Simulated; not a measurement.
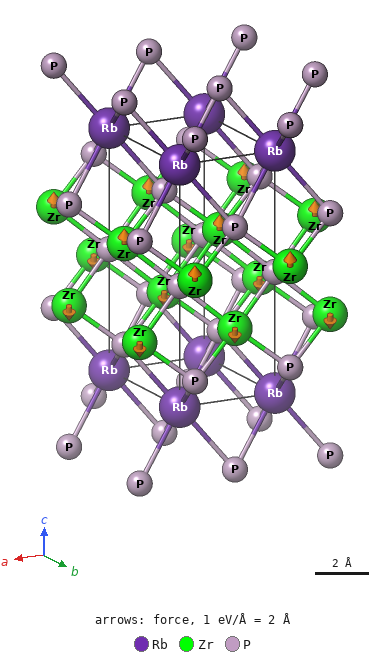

Starting geometry of crystalline RbZr2P3 (built on the CaSm2S3-164 type type) with the computed forces as orange arrows. The picture is a ball-and-stick view of the cell of the calculation, seen from a free direction.

Computed with DFT, r2SCAN+rVV10, plane waves, PAW. Set-up: plane-wave cutoff 500 eV; k-point mesh 12 × 12 × 2; occupations fermi dirac; smearing width 0.03 eV; no spin polarisation; cell and atoms relaxed; force threshold 0.01 eV/Å; at most 120 steps.

**Is this structure relaxed? If not, where do the atoms go?**

It isn't relaxed: the largest force vector, on Zr atoms, is 0.34 eV/Å. The atoms end up moving mostly along the starting forces (cosine between the two patterns 0.94). Over 4 accepted moves (6 points after the start) the energy falls by 50.6 meV per cell of the calculation. The largest force component goes from 0.34 to 0.00047 eV/Å. Pressure: 2.74 GPa at the start and 0.00 GPa at the end. The line search rejected the trial step at point 4 of the run, counted from 0. At 1 point the geometry stayed and the basis and grid were re-selected for the new cell (energy shift of 1.2 meV per cell of the calculation at most each time). The largest moves relative to the cell, 0.031 Å, are those of Zr atoms. Largest moves by element: Zr 0.031 Å, P 0.013 Å. Rb stays in place. The volume changes by +3.6 %, with a = b 3.760 → 3.810 Å (+1.3 %), c 10.871 → 10.960 Å (+0.8 %). Among the contacts that change: P–Zr 2.675 → 2.724 Å, P–Rb 3.282 → 3.326 Å, P–Zr 2.589 → 2.596 Å. The space group stays P-3m1 (No. 164). The run took 60 s on 2 threads of AMD EPYC 7R13 Processor (Zen 3), with other jobs on the host, peak memory 1.1 GiB.
